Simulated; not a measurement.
CH$_{18}$O$_{9}$: molecular dynamics (part 1 of 3)

- system: CH$_{18}$O$_{9}$ (disordered cell, 28 atoms in the cell)
- method: DFT r2SCAN, scalar-relativistic, plane waves, PAW, no spin polarisation

It belongs to a series of runs on one base structure; here: dynamics from the start. Figures and captions count atoms from 1; the log counts them from 0 in places.

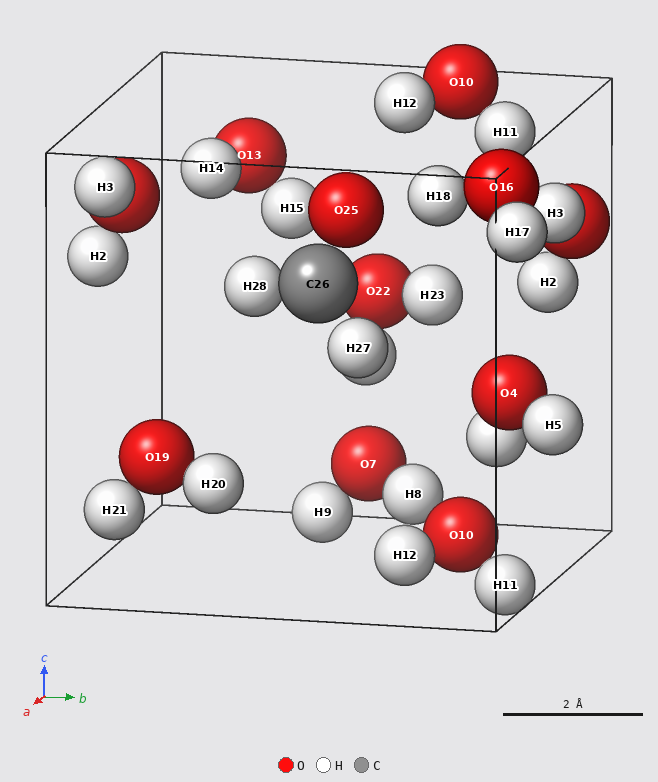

Figure 1. The starting structure (spheres-only view of the cell of the calculation, seen slightly off an axis; atoms are numbered from 1 in the order of the input).

Summary

| quantity | value |
| --- | --- |
| outcome | finished |
| mean temperature over the second half | 275 K |
| trajectory | 30 steps, 15 fs |
| ensemble | nvt_langevin |
| temperature in the input | 400.0 K |
| time step | 0.5 fs |
| electrons treated | 76 |
| potential energy (free energy of the electrons) (last step) | −5656.9630 eV |
| Fermi energy (last step) | −0.738 eV |
| largest force (length of the vector) (last step) | 1.904 eV/Å |
| hardware | 1 thread of Arm Neoverse V1, 24 GiB of memory available, shared host |
| wall time | 12 min |
| peak memory | 0.87 GiB |

Remarks

The k-point mesh is coarse for a cell of this size, so the results may not be converged. So short a trajectory is not equilibrated. The logged temperature at the start can lie below the typed one, since it is counted over all degrees of freedom. The temperature stays far from the 400 K of the thermostat over the second half: the run isn't equilibrated.

Input
```yaml
crystal:
  lattice:
    - [6.701759, 0.0, 0.0]
    - [0.0, 6.701759, 0.0]
    - [0.0, 0.0, 6.701759]
  atoms:
    - { symbol: O, position: [0.47441954, 0.03379027, 0.79159458] }
    - { symbol: H, position: [0.47755444, -0.01960198, 0.65461964] }
    - { symbol: H, position: [0.61288178, 0.03080084, 0.84038008] }
    - { symbol: O, position: [0.5160224, 0.90516019, 0.41520678] }
    - { symbol: H, position: [0.59194927, 1.02059765, 0.36751345] }
    - { symbol: H, position: [0.44265069, 0.85792031, 0.2989155] }
    - { symbol: O, position: [0.06011236, 0.47499938, 0.13220684] }
    - { symbol: H, position: [0.13487632, 0.59206481, 0.08802559] }
    - { symbol: H, position: [0.08307224, 0.37782169, 0.02441105] }
    - { symbol: O, position: [0.35183182, 0.75426701, 1.05630917] }
    - { symbol: H, position: [0.37963051, 0.86011316, 0.95778909] }
    - { symbol: H, position: [0.45325058, 0.65594037, 1.0272677] }
    - { symbol: O, position: [0.12370491, 0.22481502, 0.81233685] }
    - { symbol: H, position: [0.26227515, 0.17671187, 0.81215645] }
    - { symbol: H, position: [0.11510256, 0.3175545, 0.69923724] }
    - { symbol: O, position: [0.84199866, 0.97141422, 0.94615398] }
    - { symbol: H, position: [0.95279158, 1.03468576, 0.8741117] }
    - { symbol: H, position: [0.83726114, 0.82927807, 0.91702746] }
    - { symbol: O, position: [0.77775505, 0.18864323, 0.29010858] }
    - { symbol: H, position: [0.80907382, 0.32250893, 0.24607765] }
    - { symbol: H, position: [0.81895993, 0.10502772, 0.17823675] }
    - { symbol: O, position: [0.10768091, 0.50722589, 0.52520321] }
    - { symbol: H, position: [0.15737439, 0.64143594, 0.53562439] }
    - { symbol: H, position: [0.09952996, 0.47884746, 0.38118072] }
    - { symbol: O, position: [0.70081452, 0.58961102, 0.84129507] }
    - { symbol: C, position: [0.68905887, 0.52477372, 0.67261723] }
    - { symbol: H, position: [0.71900738, 0.62072441, 0.5427601] }
    - { symbol: H, position: [0.63835901, 0.37025603, 0.64619298] }
basis:
  ecutwfc: 500.0
kpoints:
  mp_grid: { grid: [1, 1, 1] }
hamiltonian:
  xc: r2scan
scf:
  occupations: { method: fermi_dirac, width: 0.05 }
  lower_state_search: "off"
md:
  timestep: 0.5
  n_steps: 30
  ensemble: nvt_langevin
  temperature: 400.0
  initial_velocities: maxwell_boltzmann
  seed: 464480
  friction: 0.02
```

Launch command:
```bash
dft run input.yaml --threads 1 --pin off --max-ram 3072MiB --backend cpu --events-out ev --progress --plain --runs-dir out
```

What the program printed
```
Warning: md: disabling space-group detection — thermal motion breaks the input geometry's symmetry, so no spatial operation reduces the k-mesh or symmetrises the density; time reversal is kept, so that k and −k are solved as one point where they differ and the mesh holds both, and exact exchange and, on two spinor components, a DFT+U term hold to it where the run has them: on two components no moment then forms, and a state that bears one, which a typed moment (crystal.atoms[].spin; refused beside efield: under a hybrid functional) reaches, can lie lower, under hf by electronvolts; crystal.symmetry.detect: false (a key that needs symmetry detection or time reversal refuses this as the deck is read) with time_reversal: false beside it drops time reversal too
Engine: dft, aarch64-unknown-linux-gnu
Pseudopotentials: kind: paw
Pseudopotential: O, paw, valence charge 6, recommended cutoff 500 eV (meta_gga), O.paw
Pseudopotential: H, paw, valence charge 1, recommended cutoff 500 eV (meta_gga), H.paw
Pseudopotential: C, paw, valence charge 4, recommended cutoff 500 eV (meta_gga), C.paw
Functional definition: r2SCAN
  parameter k0 = 0.174
  parameter k1 = 0.065
  parameter a1 = 4.9479
  exchange = r2scan_x(k0 = k0, k1 = k1, a1 = a1)
  correlation = r2scan_c
Crystal: 28 atoms, lattice volume = 301.000 Å³
Basis set: ecut = 500 eV, 7689 PW (Γ), exchange–correlation on 200×200×200 points (64 copies of the dense FFT grid, shifted against one another)
Bands: 66, of which v1, the nominal top of the filled ones, is band 38 counted from 1 (37 counted from 0)
Symmetry: 1 space group operations
k-points: 1
Non-local potential: O, projectors of the file, l = 0: 2, l = 1: 2, l = 2: 1
Non-local potential: H, projectors of the file, l = 0: 2, l = 1: 1
Non-local potential: C, projectors of the file, l = 0: 2, l = 1: 2, l = 2: 1
PAW form: soft (Blöchl's): semilocal exchange-correlation on the pseudo side does not see the compensation charge
PAW frozen core: O, regenerated for the run's functional (the file was generated under x = pbe(κ = 0.804, μ = 0.2195149727645171), c = pbe(β = 0.06672455060314922))
PAW frozen core: C, regenerated for the run's functional (the file was generated under x = pbe(κ = 0.804, μ = 0.2195149727645171), c = pbe(β = 0.06672455060314922))
PAW one-centre angular grid: O, 302 points (default); XC on 160 Gauss nodes
PAW one-centre angular grid: H, 302 points (default); XC on 160 Gauss nodes
PAW one-centre angular grid: C, 302 points (default); XC on 239 of its mesh's 2573 points in the sphere
Initial density: superposition of atomic densities (neutral atoms: chi_scale 0, normalization atom), corrected by the library's trained network
Initial wavefunctions: pseudopotential atomic-orbital guess
Functional: x = r2scan, c = r2scan; τ floored in thin density (d = 2e-4 eV/Å³)
SCF iter   1: F=-5657.693386 eV  HF=-5658.251993 eV  |F-HF|=5.59e-1  |Δ(HF+E_count)|=         —  Δρ=6.87e-3  dr2=1.56e-1  dr2_τ=1.50e0  ethr=1.77e-3  ⟨swp⟩=6.0  Hψ=309  notcnv=0  defer=9
preconditioner: auto → Resta (q_TF=auto, 2.169 Å⁻¹)  ε∞=2.0  [insulator: Δε(μ)=4.452 eV  Ē_g=18.736 eV  σ=0.050 eV  W_gap=1.00  n_scr=56 (ndim 8)  ℏωp=18.7 eV  f_vac=0.311  D(μ)=0.00/eV (n_scr^D=0)  ε∞_Penn≈2.0]
SCF iter   2: F=-5657.760764 eV  HF=-5657.760182 eV  |F-HF|=5.82e-4  |Δ(HF+E_count)|=   4.92e-1  Δρ=3.84e-3  dr2=2.14e-2  dr2_τ=4.96e-3  ethr=2.05e-4  ⟨swp⟩=3.0  Hψ=133  notcnv=0  defer=20
SCF iter   3: F=-5657.762954 eV  HF=-5657.762840 eV  |F-HF|=1.14e-4  |Δ(HF+E_count)|=   2.66e-3  Δρ=1.51e-3  dr2=5.71e-3  dr2_τ=5.18e-4  ethr=2.81e-5  ⟨swp⟩=2.0  Hψ=96  notcnv=0
automatic band count: iteration 3 solves 46 bands in place of 66: the levels show a gap, and the empty bands left out lie too high to hold charge; the band table lists the bands solved (type scf.n_extra_bands for more)
SCF iter   4: F=-5657.763664 eV  HF=-5657.764224 eV  |F-HF|=5.59e-4  |Δ(HF+E_count)|=   1.38e-3  Δρ=6.49e-4  dr2=1.18e-3  dr2_τ=1.64e-4  ethr=7.52e-6  ⟨swp⟩=2.0  Hψ=95  notcnv=0
SCF iter   5: F=-5657.764259 eV  HF=-5657.764186 eV  |F-HF|=7.35e-5  |Δ(HF+E_count)|=   3.78e-5  Δρ=2.06e-4  dr2=1.11e-4  dr2_τ=1.96e-5  ethr=1.55e-6  ⟨swp⟩=2.0  Hψ=88  notcnv=0
SCF iter   6: F=-5657.764284 eV  HF=-5657.764256 eV  |F-HF|=2.77e-5  |Δ(HF+E_count)|=   7.06e-5  Δρ=6.33e-5  dr2=1.31e-5  dr2_τ=1.07e-6  ethr=1.47e-7  ⟨swp⟩=2.0  Hψ=96  notcnv=0
SCF iter   7: F=-5657.764283 eV  HF=-5657.764282 eV  |F-HF|=1.13e-6  |Δ(HF+E_count)|=   2.53e-5  Δρ=2.37e-5  dr2=1.40e-6  dr2_τ=1.89e-7  ethr=1.72e-8  ⟨swp⟩=2.0  Hψ=80  notcnv=0
automatic band count: iteration 7 solves 45 bands in place of 46: the levels show a gap, and the empty bands left out lie too high to hold charge; the band table lists the bands solved (type scf.n_extra_bands for more)
SCF iter   8: F=-5657.764283 eV  HF=-5657.764283 eV  |F-HF|=2.48e-7  |Δ(HF+E_count)|=   1.47e-6  Δρ=6.95e-6  dr2=1.41e-7  dr2_τ=1.94e-8  ethr=1.84e-9  ⟨swp⟩=2.0  Hψ=83  notcnv=0
SCF iter   9: F=-5657.764283 eV  HF=-5657.764283 eV  |F-HF|=3.16e-8  |Δ(HF+E_count)|=   2.69e-7  Δρ=1.72e-6  dr2=1.04e-8  dr2_τ=7.96e-10  ethr=3.68e-11  ⟨swp⟩=5.0  Hψ=188  notcnv=0
SCF 1 converged in 9 iterations: F = -5657.764283 eV  dr2 = 1.04e-8
  greatest PAW one-centre occupation: 0.883 electrons in one spin orbital (limit 2), on the O atom at site 24 (counted from 0), in its partial waves of l = 0
md step     0: t =     0.00 fs  T =   385.7 K  F+E_penalty+E_count = -5657.76428342 eV  E_kin = 1.396008 eV  (9 SCF iters)
Initial density: handed on by an earlier stage of this run
Initial wavefunctions: those handed on with the density
iter 1 solved again at ethr=1.64e-5 eV; its pass at ethr=3.10e-3 eV (dr2=1.25e-2 eV) is discarded
SCF iter   1: F=-5657.710399 eV  HF=-5657.713596 eV  |F-HF|=3.20e-3  |Δ(HF+E_count)|=         —  Δρ=3.20e-3  dr2=1.47e-2  dr2_τ=8.09e-3  ethr=1.64e-5  ⟨swp⟩=2.0  Hψ=240  notcnv=0
automatic band count: iteration 1 solves 43 bands in place of 66: the levels show a gap, and the empty bands left out lie too high to hold charge; the band table lists the bands solved (type scf.n_extra_bands for more)
preconditioner: auto → Resta (q_TF=auto, 2.169 Å⁻¹)  ε∞=2.6  [insulator: Δε(μ)=4.346 eV  Ē_g=14.646 eV  σ=0.050 eV  W_gap=1.00  n_scr=56 (ndim 8)  ℏωp=18.7 eV  f_vac=0.322  D(μ)=0.00/eV (n_scr^D=0)  ε∞_Penn≈2.6]
SCF iter   2: F=-5657.715290 eV  HF=-5657.715022 eV  |F-HF|=2.67e-4  |Δ(HF+E_count)|=   1.43e-3  Δρ=1.37e-3  dr2=2.08e-3  dr2_τ=4.75e-4  ethr=1.64e-5  ⟨swp⟩=2.0  Hψ=83  notcnv=0
SCF iter   3: F=-5657.715649 eV  HF=-5657.715508 eV  |F-HF|=1.41e-4  |Δ(HF+E_count)|=   4.85e-4  Δρ=5.64e-4  dr2=4.06e-4  dr2_τ=5.48e-5  ethr=2.74e-6  ⟨swp⟩=2.0  Hψ=70  notcnv=0
SCF iter   4: F=-5657.715731 eV  HF=-5657.715718 eV  |F-HF|=1.35e-5  |Δ(HF+E_count)|=   2.10e-4  Δρ=8.65e-5  dr2=2.60e-5  dr2_τ=1.41e-6  ethr=5.34e-7  ⟨swp⟩=2.0  Hψ=84  notcnv=0
SCF iter   5: F=-5657.715720 eV  HF=-5657.715730 eV  |F-HF|=9.28e-6  |Δ(HF+E_count)|=   1.21e-5  Δρ=7.80e-5  dr2=1.51e-5  dr2_τ=1.93e-6  ethr=3.42e-8  ⟨swp⟩=2.0  Hψ=81  notcnv=0
SCF iter   6: F=-5657.715728 eV  HF=-5657.715728 eV  |F-HF|=2.33e-8  |Δ(HF+E_count)|=   1.50e-6  Δρ=2.17e-5  dr2=1.20e-6  dr2_τ=1.38e-7  ethr=1.99e-8  ⟨swp⟩=2.0  Hψ=81  notcnv=0
SCF iter   7: F=-5657.715729 eV  HF=-5657.715729 eV  |F-HF|=5.18e-8  |Δ(HF+E_count)|=   3.77e-7  Δρ=8.93e-6  dr2=2.09e-7  dr2_τ=2.77e-8  ethr=1.58e-9  ⟨swp⟩=2.0  Hψ=81  notcnv=0
SCF iter   8: F=-5657.715729 eV  HF=-5657.715729 eV  |F-HF|=1.37e-8  |Δ(HF+E_count)|=   1.17e-7  Δρ=3.35e-6  dr2=2.81e-8  dr2_τ=4.40e-9  ethr=3.68e-11  ⟨swp⟩=3.0  Hψ=194  notcnv=0
SCF iter   9: F=-5657.715729 eV  HF=-5657.715729 eV  |F-HF|=5.43e-9  |Δ(HF+E_count)|=   1.94e-8  Δρ=7.48e-7  dr2=1.99e-9  dr2_τ=9.67e-11  ethr=3.68e-11  ⟨swp⟩=4.0  Hψ=151  notcnv=0
SCF 2 converged in 9 iterations: F = -5657.715729 eV  dr2 = 1.99e-9
[...]
md step     1: t =     0.50 fs  T =   383.2 K  F+E_penalty+E_count = -5657.71572877 eV  E_kin = 1.387015 eV  (9 SCF iters)
[... from here on the SCF iterations and repeated set-up lines of each step are left out, up to the last step ...]
md step     2: t =     1.00 fs  T =   349.2 K  F+E_penalty+E_count = -5657.60101239 eV  E_kin = 1.263868 eV  (8 SCF iters)
md step     3: t =     1.50 fs  T =   327.8 K  F+E_penalty+E_count = -5657.46027096 eV  E_kin = 1.186329 eV  (8 SCF iters)
md step     4: t =     2.00 fs  T =   294.7 K  F+E_penalty+E_count = -5657.34114099 eV  E_kin = 1.066465 eV  (8 SCF iters)
md step     5: t =     2.50 fs  T =   296.3 K  F+E_penalty+E_count = -5657.27421350 eV  E_kin = 1.072445 eV  (6 SCF iters)
md step     6: t =     3.00 fs  T =   304.7 K  F+E_penalty+E_count = -5657.25283712 eV  E_kin = 1.102958 eV  (6 SCF iters)
md step     7: t =     3.50 fs  T =   299.0 K  F+E_penalty+E_count = -5657.26213836 eV  E_kin = 1.082069 eV  (6 SCF iters)
md step     8: t =     4.00 fs  T =   307.7 K  F+E_penalty+E_count = -5657.29240906 eV  E_kin = 1.113531 eV  (6 SCF iters)
md step     9: t =     4.50 fs  T =   319.3 K  F+E_penalty+E_count = -5657.32599159 eV  E_kin = 1.155612 eV  (6 SCF iters)
md step    10: t =     5.00 fs  T =   303.9 K  F+E_penalty+E_count = -5657.33665171 eV  E_kin = 1.099758 eV  (8 SCF iters)
md step    11: t =     5.50 fs  T =   309.1 K  F+E_penalty+E_count = -5657.30843683 eV  E_kin = 1.118864 eV  (5 SCF iters)
md step    12: t =     6.00 fs  T =   308.7 K  F+E_penalty+E_count = -5657.23569307 eV  E_kin = 1.117391 eV  (6 SCF iters)
md step    13: t =     6.50 fs  T =   281.2 K  F+E_penalty+E_count = -5657.13522618 eV  E_kin = 1.017579 eV  (6 SCF iters)
md step    14: t =     7.00 fs  T =   263.2 K  F+E_penalty+E_count = -5657.05006585 eV  E_kin = 0.952762 eV  (6 SCF iters)
md step    15: t =     7.50 fs  T =   245.2 K  F+E_penalty+E_count = -5657.01500848 eV  E_kin = 0.887351 eV  (6 SCF iters)
md step    16: t =     8.00 fs  T =   265.5 K  F+E_penalty+E_count = -5657.03176563 eV  E_kin = 0.960990 eV  (6 SCF iters)
md step    17: t =     8.50 fs  T =   280.0 K  F+E_penalty+E_count = -5657.08229051 eV  E_kin = 1.013266 eV  (6 SCF iters)
md step    18: t =     9.00 fs  T =   298.3 K  F+E_penalty+E_count = -5657.13345134 eV  E_kin = 1.079654 eV  (6 SCF iters)
md step    19: t =     9.50 fs  T =   308.6 K  F+E_penalty+E_count = -5657.15170831 eV  E_kin = 1.116779 eV  (6 SCF iters)
md step    20: t =    10.00 fs  T =   298.8 K  F+E_penalty+E_count = -5657.12627534 eV  E_kin = 1.081388 eV  (8 SCF iters)
md step    21: t =    10.50 fs  T =   276.2 K  F+E_penalty+E_count = -5657.07419112 eV  E_kin = 0.999760 eV  (6 SCF iters)
md step    22: t =    11.00 fs  T =   262.5 K  F+E_penalty+E_count = -5657.01520645 eV  E_kin = 0.950140 eV  (6 SCF iters)
md step    23: t =    11.50 fs  T =   250.8 K  F+E_penalty+E_count = -5656.96770715 eV  E_kin = 0.907863 eV  (6 SCF iters)
md step    24: t =    12.00 fs  T =   259.5 K  F+E_penalty+E_count = -5656.94444823 eV  E_kin = 0.939323 eV  (6 SCF iters)
md step    25: t =    12.50 fs  T =   258.8 K  F+E_penalty+E_count = -5656.93703676 eV  E_kin = 0.936493 eV  (5 SCF iters)
md step    26: t =    13.00 fs  T =   263.0 K  F+E_penalty+E_count = -5656.94103859 eV  E_kin = 0.951762 eV  (6 SCF iters)
md step    27: t =    13.50 fs  T =   274.8 K  F+E_penalty+E_count = -5656.95586551 eV  E_kin = 0.994453 eV  (6 SCF iters)
md step    28: t =    14.00 fs  T =   287.3 K  F+E_penalty+E_count = -5656.97429587 eV  E_kin = 1.039733 eV  (7 SCF iters)
md step    29: t =    14.50 fs  T =   285.3 K  F+E_penalty+E_count = -5656.97996388 eV  E_kin = 1.032562 eV  (6 SCF iters)
automatic band count: iteration 1 solves 43 bands in place of 66: the levels show a gap, and the empty bands left out lie too high to hold charge; the band table lists the bands solved (type scf.n_extra_bands for more)
preconditioner: auto → Resta (q_TF=auto, 2.169 Å⁻¹)  ε∞=2.6  [insulator: Δε(μ)=4.359 eV  Ē_g=14.600 eV  σ=0.050 eV  W_gap=1.00  n_scr=56 (ndim 8)  ℏωp=18.7 eV  f_vac=0.323  D(μ)=0.00/eV (n_scr^D=0)  ε∞_Penn≈2.6]
  greatest PAW one-centre occupation: 0.884 electrons in one spin orbital (limit 2), on the O atom at site 24 (counted from 0), in its partial waves of l = 0
md step    30: t =    15.00 fs  T =   288.1 K  F+E_penalty+E_count = -5656.96298225 eV  E_kin = 1.042615 eV  (8 SCF iters)
[...]
SCF iter   1: F=-5656.962982 eV  HF=-5656.962982 eV  |F-HF|=2.29e-8  |Δ(HF+E_count)|=         —  Δρ=1.82e-6  dr2=1.15e-8  dr2_τ=1.38e-9  ethr=1.52e-11  ⟨swp⟩=6.0  Hψ=345  notcnv=0
preconditioner: auto → Resta (q_TF=auto, 2.169 Å⁻¹)  ε∞=2.0  [insulator: Δε(μ)=4.366 eV  Ē_g=18.572 eV  σ=0.050 eV  W_gap=1.00  n_scr=56 (ndim 8)  ℏωp=18.7 eV  f_vac=0.322  D(μ)=0.00/eV (n_scr^D=0)  ε∞_Penn≈2.0]
SCF iter   2: F=-5656.962982 eV  HF=-5656.962982 eV  |F-HF|=1.14e-8  |Δ(HF+E_count)|=   1.44e-8  Δρ=8.58e-7  dr2=3.89e-9  dr2_τ=2.03e-10  ethr=1.52e-11  ⟨swp⟩=4.0  Hψ=174  notcnv=0
SCF 32 converged in 2 iterations: F = -5656.962982 eV  dr2 = 3.89e-9
```

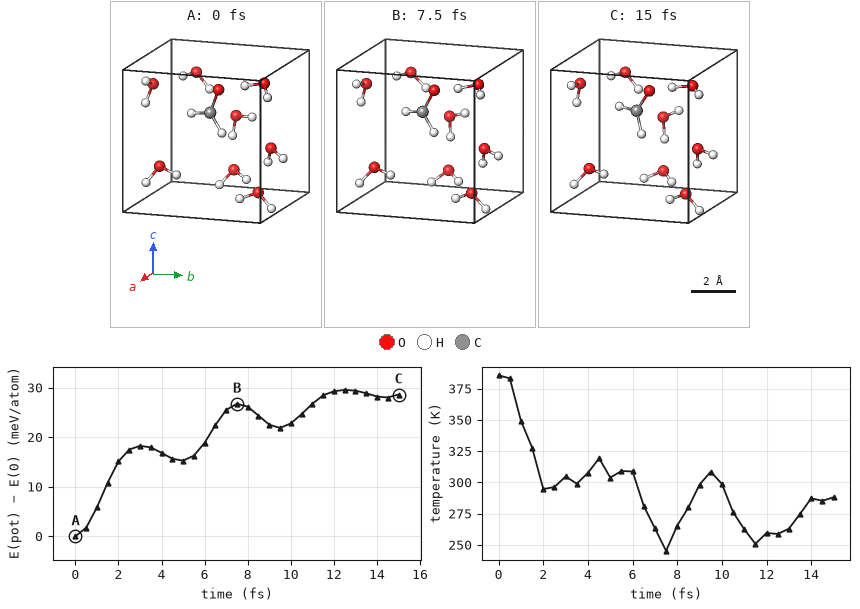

Figure 2. Frames of the molecular dynamics (ball-and-stick, simulation cell, seen slightly off an axis) above the curves, on which the letters mark them. The trajectory kept here has 31 frames over 15 fs. The temperature starts at 386 K, ranges from 245 to 386 K and averages 275 K over the second half. The potential energy ends 28.6 meV/atom above its first value. With the common drift removed, the root-mean-square displacement is 0.20 Å, and H27 has moved furthest (0.39 Å).

```
SCF converged after 2 iterations
Free energy (F): -5656.962982 eV
Harris-Foulkes:  -5656.962982 eV  (|F-HF|=1.14e-8)
Internal energy: -5656.962982 eV  (E = F + TS)
E sigma→0 (E₀):  -5656.962982 eV
Fermi energy:    -0.738106 eV
--- Per-component energies (eV) ---
  E_band       = -800.350281
  E_kinetic    = 1921.891273
  E_local      = -6245.134433  (includes V_loc(G=0)·N_el)
  E_nonlocal   = 487.597753
  E_hartree    = 2275.885140
  E_xc         = -859.977274
  E_vxc        = -1242.353518  (∫ρ·V_xc dr)
  E_paw        = -1556.199280  (= ΣΔE_a)
  E_vpaw       = -359.299984  (= ΣTr[D̂ρ^β])
  E_aug_tail   = 0.001622  (compensation charges beyond the density's cutoff)
  E_vtau       = 85.177588  (kinetic-family band-sum trace: ∫τ·v_τ [+ j·A + Jᵃ·Aᵃ] dr)
  E_ewald      = -1680.715541
  E_core_change = -0.312242  (= ΣΔE_core)
  E_smearing   = -0.000000  (= −TS)
  E_closure    = -0.000000  (closes the sum)
  Σ components = -5656.962982   (vs F -5656.962982, Δ=0.00e0)
```
